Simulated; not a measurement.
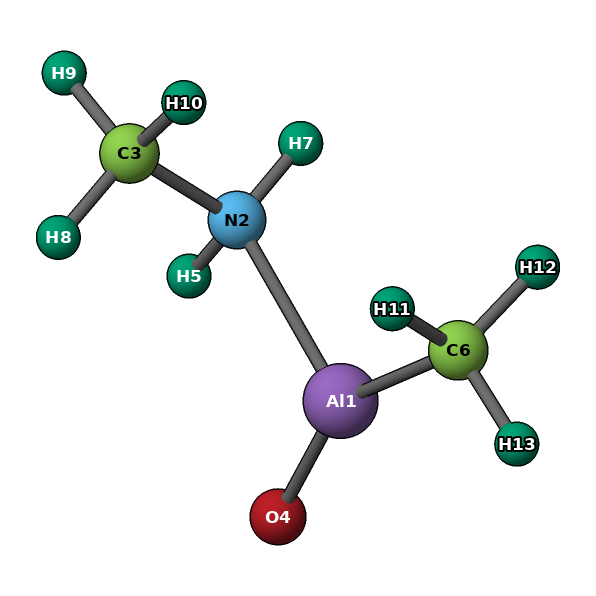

The questions are on Mulliken charges. Computed geometry: PBE0-D4/def2-TZVP optimisation. Level of theory: RKS PBE0-D4/def2-TZVP.

List the Mulliken charges.

```tsv
atom	value (e)
Al1	0.41
N2	−0.34
C3	−0.32
O4	−0.60
H5	0.30
C6	−0.61
H7	0.25
H8	0.17
H9	0.15
H10	0.15
H11	0.14
H12	0.14
H13	0.16
```

Mulliken values depend strongly on the basis set and can even reverse the polarity of a bond.

The PBE0-D4/def2-TZVP run behind this (13 atoms in its input) took 31 s of wall time on 8 threads of virtual AMD Turin. The host was shared with other jobs. The program was a development build.
